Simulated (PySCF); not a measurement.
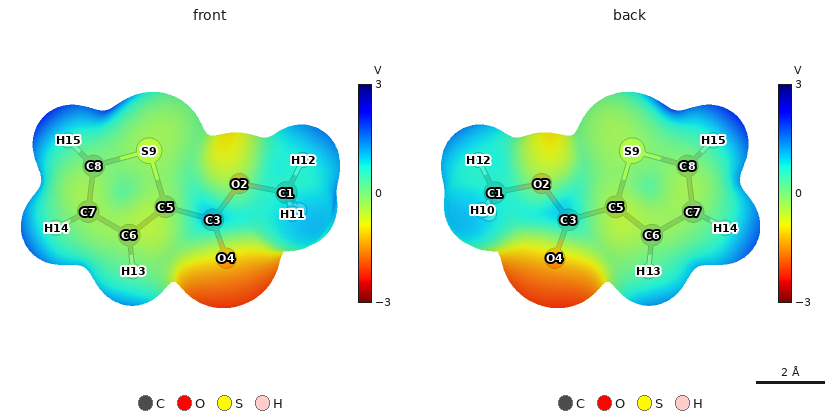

Figure 1: C₆H₆O₂S (SMILES COC(=O)c1cccs1). The molecular electrostatic potential painted on the density surface at 0.004 e/bohr³, seen from the front and from behind; red is negative and blue positive.

Geometry: GFN2-xTB.

Method: B97-2/pcSseg-1, SCF density, in a chloroform solvent model, non-relativistic in PySCF.

Input file:

```
{"job": {"xc": "B97-2", "basis": "pcSseg-1", "solvent": "chloroform", "kind": "nmr", "pop": true}, "charge": 0, "multiplicity": 1}
C      3.057788     0.086030     0.515507
O      1.650043     0.113466     0.684517
C      0.921550    -0.107847    -0.423544
O      1.400453    -0.321790    -1.510764
C     -0.508262    -0.056327    -0.142163
C     -1.531113    -0.238472    -1.036727
C     -2.797109    -0.125405    -0.438299
C     -2.718226     0.140052     0.895889
S     -1.102203     0.258179     1.451815
H      3.368518     0.851829    -0.198358
H      3.376183    -0.889985     0.143141
H      3.485138     0.280165     1.495653
H     -1.357714    -0.444294    -2.077158
H     -3.724362    -0.236050    -0.970764
H     -3.525098     0.273718     1.589343
```

Launched as:

```sh
OMP_NUM_THREADS=1 python ens_run.py task.json out
```

Q: Where is the surface potential most negative and most positive?

A: The most negative region (about −2.1 V) lies over O4, the most positive (about +1.9 V) over S9 and H15. O4 is a likely acceptor of a hydrogen bond.

Q: What dipole moment does the calculation give?

A: Its dipole moment is 2.22 D.

Timing: the B97-2/pcSseg-1 NMR shielding run behind this (15 atoms in its input) took 32 s on one thread of Arm Neoverse V2, with a peak memory of 0.92 GiB. The host was shared with other jobs.
